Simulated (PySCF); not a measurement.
Input file:

```
{"job": {"kind": "nmr", "xc": "PBE0", "basis": "pcSseg-1"}, "charge": 0, "multiplicity": 1}
C      0.053272     0.574288     1.972210
Si    -0.558607     0.492260     0.167793
Si    -2.029010    -1.255164    -0.253260
C     -1.445614     2.130254    -0.090648
N     -2.005232     3.114710    -0.271248
C      0.931370     0.587474    -1.027859
Si     2.160309    -0.858847    -0.919461
H      0.588306    -0.333571     2.236244
H      0.726479     1.411979     2.134941
H     -0.776236     0.681467     2.665839
H     -1.538012    -2.506791     0.332345
H     -2.197557    -1.486279    -1.690562
H     -3.359334    -1.012295     0.309802
H      0.552688     0.642032    -2.049926
H      1.472016     1.520347    -0.860229
H      3.212204    -0.689955    -1.924338
H      1.436270    -2.111613    -1.156418
H      2.767929    -0.893981     0.413120
```

Launched as:

```sh
OMP_NUM_THREADS=1 python probes_run.py task.json out
```

Geometry: GFN2-xTB.

Method: PySCF, PBE0/pcSseg-1, SCF density, gas phase, non-relativistic.

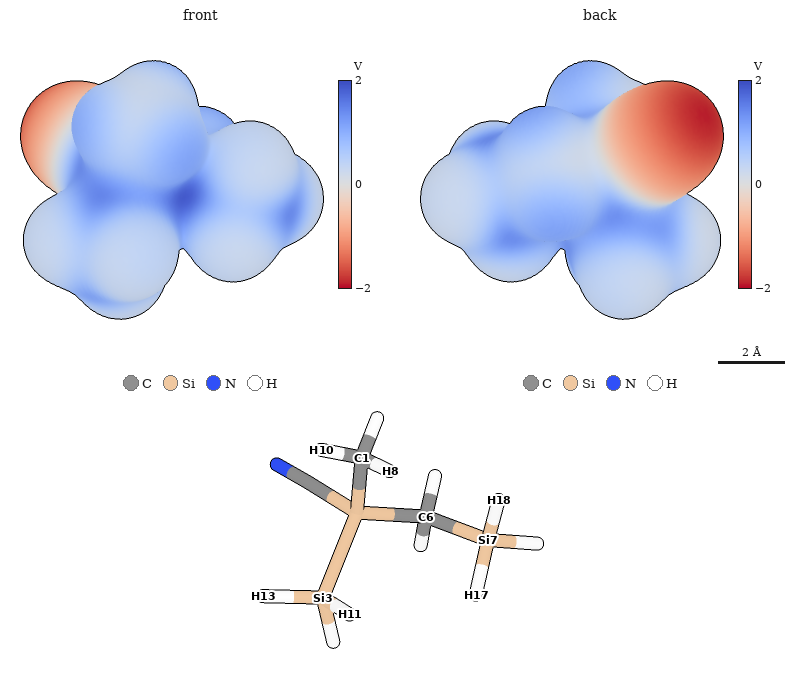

C3H11NSi3. The molecular electrostatic potential painted on the density surface at 0.002 e/bohr³, seen from the front and from behind; the colour scale runs from red (negative) to blue (positive). The bare structure is drawn below in the same view.

Describe the electrostatic potential map.

Answer. The most negative region (about −1.9 V) lies over N5, the most positive (about +1.6 V) over Si2 and Si7. N5 is a likely acceptor of a hydrogen bond.

What dipole moment does the calculation give?

Answer. Its dipole moment is 3.69 D.

Cost: the PBE0/pcSseg-1 NMR shielding run behind this (18 atoms in its input) needed 82 s on one thread of Arm Neoverse N1, with a peak memory of 0.87 GiB. The host was shared with other jobs, which can slow a run.
